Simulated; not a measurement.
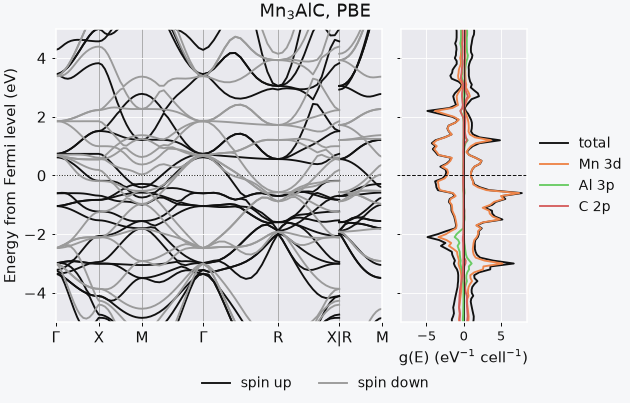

Band structure and density of states. Energies are counted from the Fermi level. The partial curves are projected on Löwdin-orthogonalised atomic shells. Spin-down states are drawn negative.

> What lattice type does the k path imply?

A simple cubic lattice: the path Γ–X–M–Γ–R–X|R–M runs through the special points of its Brillouin zone.

The material is Mn₃AlC, space group Pm-3m (No. 221), 5 atoms in the cell.

Level of theory: DFT PBE, scalar-relativistic, plane waves, PAW, spin-polarised, 10×10×10 k mesh, 420 eV cutoff, Gaussian smearing of 0.1 eV.

> Metal, semiconductor or insulator?

A metal: 2 spin-up and 4 spin-down bands cross the Fermi level along this path.

> What is the density of states at the Fermi level?

The density of states at the Fermi level is about 3.9 per eV and cell (mean within 0.25 eV), or 0.78 per atom.

> Which levels at X lie nearest to the Fermi level?

At X the nearest levels lie 0.18 eV below and 0.19 eV above the Fermi level.

The structure is an invented one, so it need not be a known or stable phase.

The run behind this (5 atoms in its input, 2 SCF iterations) took 4.4 min of wall time on one thread of Intel Xeon at 2.5 GHz (Skylake/Cascade Lake), with a peak memory of 0.5 GiB. The host was shared, so the time is rough. The program was a development build.
